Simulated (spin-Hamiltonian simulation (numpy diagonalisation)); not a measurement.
# Muon spin polarisation beside ¹H nuclei

Without an applied field, a muon's spin precesses in the fields of nearby nuclear moments. The curve is computed for a muon at rest with two ¹H nuclei on opposite sides, both 1.34 Å away, averaged over a powder.

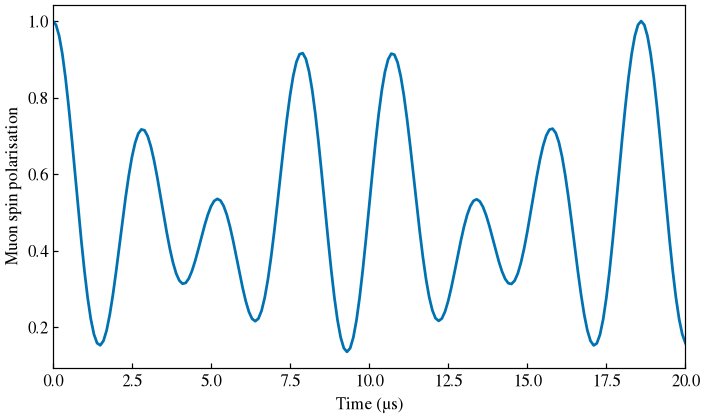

The polarisation first falls to 0.15 at 1.5 µs. The beat pattern contains several frequencies, the strongest near 0.38 and 0.27 MHz. They scale with the dipolar frequency (μ₀/4π) h γ_μ γ_n / r³, 0.158 MHz for the ¹H nuclei, and so with 1/r³: the signal measures the distance to them. For this arrangement of nuclei a share of 0.49 doesn't oscillate.
